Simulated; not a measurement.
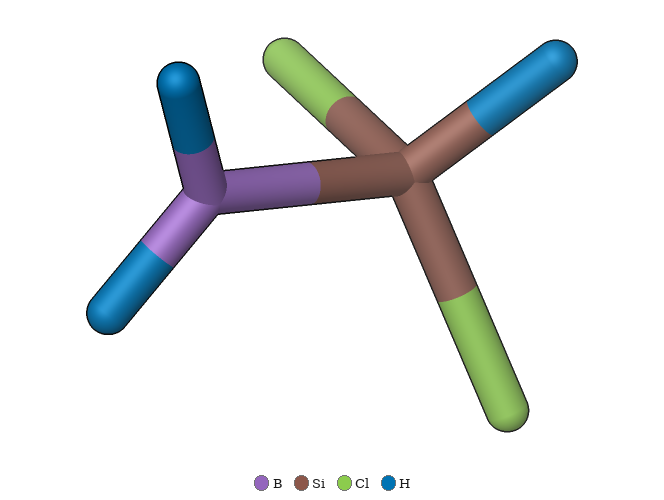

Rendered structure (stick style).

Describe the molecule.

It has 7 atoms: 1 boron, 2 chlorine, 3 hydrogen and 1 silicon (BCl₂H₃Si). The point group is C1. Coordination: 1 B trigonal planar; 1 Si tetrahedral.

The parts below concern this one geometry. Atoms keep their numbers from picture to picture. Computed geometry: PBE0-D4/def2-TZVP optimisation. No frequency run is at hand to confirm it as a minimum.

**Shape**

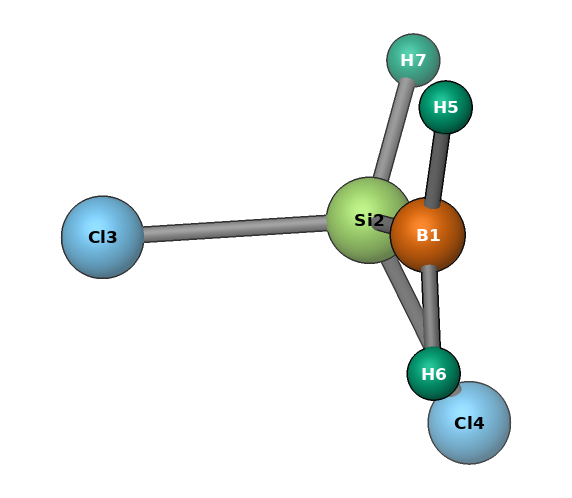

Si2 lies behind B1. The molecule seen a little off the B1–Si2 bond, B1 in front. Depth is shown by fading: the farther an atom, the more it takes the colour of the background. No frequency run is at hand to confirm it as a minimum.

**What is the torsion angle H5–B1–Si2–Cl3? The sign is positive where the front bond must turn clockwise to cover the back bond.**

−94°, about perpendicular.

**Dipole moment**

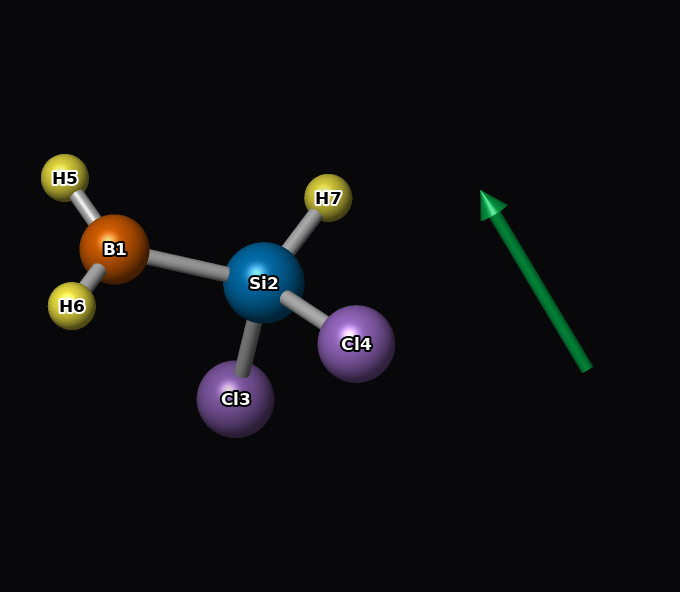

The arrow beside the molecule shows the direction of the dipole moment, from the negative to the positive end (its length means nothing). No frequency run is at hand to confirm it as a minimum. Method: RKS PBE0-D4/def2-TZVP.

**Estimate the dipole moment.**

1.54 D; it points from the side of Cl3 to the side of H5 (the outermost atoms at the two ends).

**Electronic properties**

No frequency run is at hand to confirm it as a minimum. Method: RKS PBE0-D4/def2-TZVPP.

**Give the HOMO energy (Kohn–Sham orbital) at this level.**

−8.39 eV.

**Give the HOMO–LUMO gap at this level.**

5.47 eV.

**Give the dispersion correction at this level.**

−15.5 kJ/mol.

**Charges**

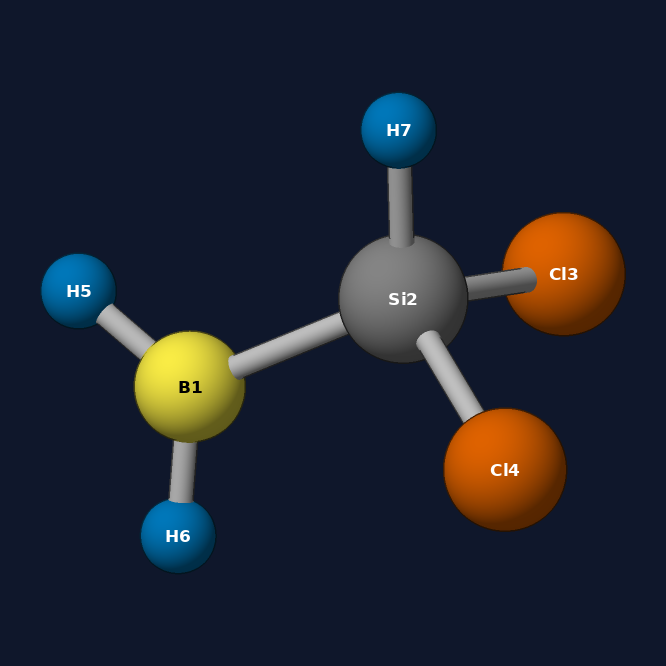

The questions are on Mulliken charges. No frequency run is at hand to confirm it as a minimum. Properties computed with RKS PBE0-D4/def2-TZVP.

**Which atom carries the highest charge (most positive or least negative)?**

Si2 (0.40 e).

**And the lowest?**

Cl3, Cl4 (−0.22 e).

Give the Mulliken charges atom by atom.

```csv
atom,value (e)
B1,−0.07
Si2,0.40
Cl3,−0.22
Cl4,−0.22
H5,0.05
H6,0.06
H7,0.00
```

Mulliken values depend strongly on the basis set and can even reverse the polarity of a bond.

Wall times with 7 atoms in the input: PBE0-D4/def2-TZVPP, 2.8 s; PBE0-D4/def2-TZVP, 56 s. They ran on 2 threads of Intel Xeon Platinum 8488C. Launch command: `dft run in.yaml --threads 2 --pin off --events-out ev --progress --plain --max-ram 4352MiB`. This isn't a like-for-like benchmark. The hosts were shared, so the times are rough. The program was a development build.
